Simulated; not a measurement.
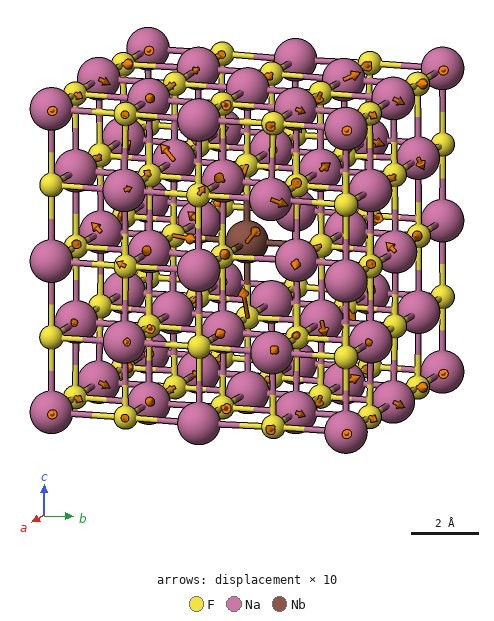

A relaxation of a defect cell of composition F$_{31}$Na$_{31}$Nb. The starting structure is drawn; orange arrows show the displacements, magnified 10 times.

A ball-and-stick model of the cell of the calculation, seen slightly off an axis.

Method: DFT, PBEsol, PAW, plane waves. Settings: plane-wave cutoff 420 eV; k-point mesh 1 × 1 × 1; mesh shifted by (0.25, 0.25, 0.25); collinear spin; atoms relaxed in a fixed cell; force threshold 0.03 eV/Å; at most 80 steps.

Q: What did the optimiser do to the structure, and how much energy did it gain?

A: Over 4 geometry steps the energy falls by 0.451 eV per cell of the calculation. The largest force component goes from 1.1 to 0.0078 eV/Å. The largest moves, 0.13 Å, are those of F atoms. Largest moves by element: F 0.13 Å, Nb 0.10 Å, Na 0.07 Å. The cell doesn't change. Among the contacts that change: F–Nb 2.318 → 2.470 Å, F–Na 2.271 → 2.403 Å, Na–Nb 3.272 → 3.395 Å, F–Na 2.310 → 2.419 Å. Among the angles between lasting bonds that change: F–Nb–F 178.7° → 170.3°, F–Nb–F 177.9° → 170.3°, Na–F–Nb 89.8° → 97.1°. Cost: 9.4 s on 1 × NVIDIA GB200 with 8 threads of Arm Neoverse-V2, peak memory 2 GiB.
